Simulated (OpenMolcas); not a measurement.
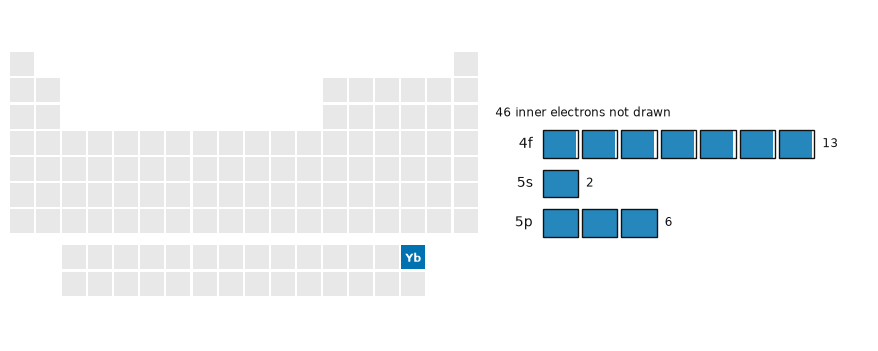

Left, the place of ytterbium in the periodic table; right, the outer shells of the leading configuration of the lowest level: a box for each of the 2l + 1 orbitals, shaded by the share of the shell that is filled, with the electron count at the right.

## Multiconfigurational calculation for Yb³⁺ complex

Yb³⁺ with 8 ligands (F; cube, 2.4 Å), neutralised by 8 outer point charges of +0.62 e, whose field is part of the energies. Computed at this level: state-averaged SS-CASPT2, IPEA shift 0.25, imaginary shift 0.1 hartree, closed shells 5s 5p of the metal and the valence shells of the ligands correlated, active space 13 electrons in the shell 4f, basis ANO-RCC-VDZP on the metal and ANO-RCC-VDZP on the ligands, DKH2 scalar Hamiltonian, spin-orbit coupling by RASSI with atomic mean-field integrals (OpenMolcas).

**Input**
```
&GATEWAY
Coord
9

Yb 0.0 0.0 0.0
F 1.385641 1.385641 1.385641
F 1.385641 1.385641 -1.385641
F 1.385641 -1.385641 1.385641
F 1.385641 -1.385641 -1.385641
F -1.385641 1.385641 1.385641
F -1.385641 1.385641 -1.385641
F -1.385641 -1.385641 1.385641
F -1.385641 -1.385641 -1.385641
Basis=Yb.ANO-RCC-VDZP,F.ANO-RCC-VDZP
Group=XYZ
NoMove
AngMom=0.0 0.0 0.0
AMFI
RICD
XField
4 Angstrom 0
2.886752 2.886752 2.886752 0.625000
2.886752 2.886752 -2.886752 0.625000
2.886752 -2.886752 2.886752 0.625000
2.886752 -2.886752 -2.886752 0.625000
&SEWARD
&RASSCF
FileOrb=start.orb
Symmetry=2
Spin=2
nActEl=13 0 0
Inactive=35 32
Ras2=0 7
CIRoot=7 7 1
SDav=7
CIMx=300
Iter=150 100
PrWF=0.3
OrbListing=Nothing
MaxOrb=0
LevShft=1.0
>>> COPY $Project.JobIph JOB001
&RASSI
NrOfJobIphs=1 7
1 2 3 4 5 6 7
IphNames
JOB001
EJob
SpinOrbit
DIPRint=1.0
SOCoupling=1000.0
Subsets=2
Property=9
'ANGMOM' 1 'ANGMOM' 2 'ANGMOM' 3 'MLTPL  1' 1 'MLTPL  1' 2 'MLTPL  1' 3
'AMFI' 1 'AMFI' 2 'AMFI' 3
SOProperty=3
'ANGMOM' 1 'ANGMOM' 2 'ANGMOM' 3
>>> COPY JOB001 $Project.JobIph
&CASPT2
Multistate=7 1 2 3 4 5 6 7
NoMult
Frozen=18 13
IPEA=0.25
Imaginary=0.1
MaxIter=60
WThr=0.0 0.3 0.05
PrWF=0.5
NoMix
```

The file start.orb holds starting orbitals from an earlier step. A driver script formed the levels outside the program, from RASSI's spin-orbit matrix and the CASPT2 energies (for multi-state variants, the effective Hamiltonian), averaged over the components of each term or state. The log and the time are those of the CASPT2 step.

Command:
```bash
OMP_NUM_THREADS=1 MOLCAS_MEM=2457 MOLCAS_PROJECT=a pymolcas a.inp > a.log  # once for each step of the input, in one work folder
```

**The program's output (extracts)**
```
--- CASPT2 ---
Orbital specifications:
      -----------------------

      Symmetry species                           1   2
                                                ag  au
      Frozen orbitals                           18  13
      Inactive orbitals                         17  19
      Active orbitals                            0   7
      Secondary orbitals                        57  49
      Deleted orbitals                           0   0
      Number of basis functions                 92  88
Type of calculation                        SS-CASPT2
      Fock operator                              state-specific
      IPEA shift                                 0.25
      Real shift                                 0.00
      Imaginary shift                            0.10
      The input orbitals will be transformed to quasi-canonical
Reference energy:      -14844.8964675630
      E2 (Non-variational):      -2.5805056400
      Shift correction:          -0.0015952415
      E2 (Variational):          -2.5821008815
      Total energy:          -14847.4785684446
      Residual norm:              0.0000004078
      Reference weight:           0.63862
      Contributions to the CASPT2 correlation energy
      Active & Virtual Only:         -0.4748216387
      One Inactive Excited:          -0.2149133062
      Two Inactive Excited:          -1.8907706951
Reference energy:      -14844.8947356077
      E2 (Non-variational):      -2.5799410385
      Shift correction:          -0.0015948441
      E2 (Variational):          -2.5815358826
      Total energy:          -14847.4762714903
      Residual norm:              0.0000006780
      Reference weight:           0.63868
      Contributions to the CASPT2 correlation energy
      Active & Virtual Only:         -0.4746109130
      One Inactive Excited:          -0.2149810771
      Two Inactive Excited:          -1.8903490483
::    CASPT2 Root  1     Total energy: -14847.47856844
::    CASPT2 Root  2     Total energy: -14847.47627149
::    CASPT2 Root  3     Total energy: -14847.47623218
::    CASPT2 Root  4     Total energy: -14847.47632476
::    CASPT2 Root  5     Total energy: -14847.47619525
::    CASPT2 Root  6     Total energy: -14847.47620701
::    CASPT2 Root  7     Total energy: -14847.47619285
```

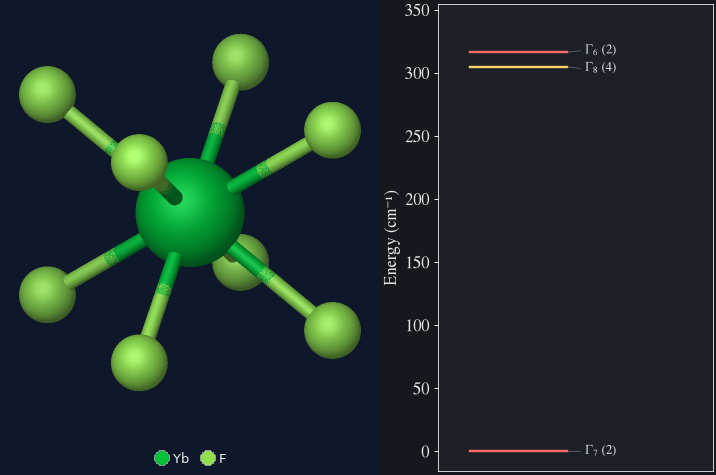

Yb³⁺ (4f¹³) with 8 ligands, F⁻, at 2.4 Å (arrangement: cube, Oh), neutralised by outer point charges of +0.62 e, and its levels. Labels give the representation in O, Td, D4 or D3 as the site allows (double group for half-integer spin) where it could be assigned and, in brackets, the degeneracy; spin-free states, where drawn, share the zero of the spin-orbit levels. The ground level is Γ₇, a Kramers doublet, 100 % from states of spin multiplicity 2. Its principal g values are 3.45, 3.45 and 3.45, isotropic. The next level lies at 305 cm⁻¹ (Γ₈). The lowest J multiplet spreads over 316 cm⁻¹.

**Summary**

- outcome: converged
- energy of the lowest spin-free term: −14847.47857 hartree
- energy of the lowest spin-orbit level: −14847.49809 hartree
- CASPT2 correlation energy: −2.5821 hartree
- largest spread among components of a term: 20.3 cm⁻¹
- lowest reference weight: 0.639
- hardware: 1 thread of Arm Neoverse V1, 24 GiB of memory available, shared host
- wall time: 58 s
- peak memory: 0.6 GiB

**Notes**

To bear in mind: distances are set from ionic radii, not optimised.
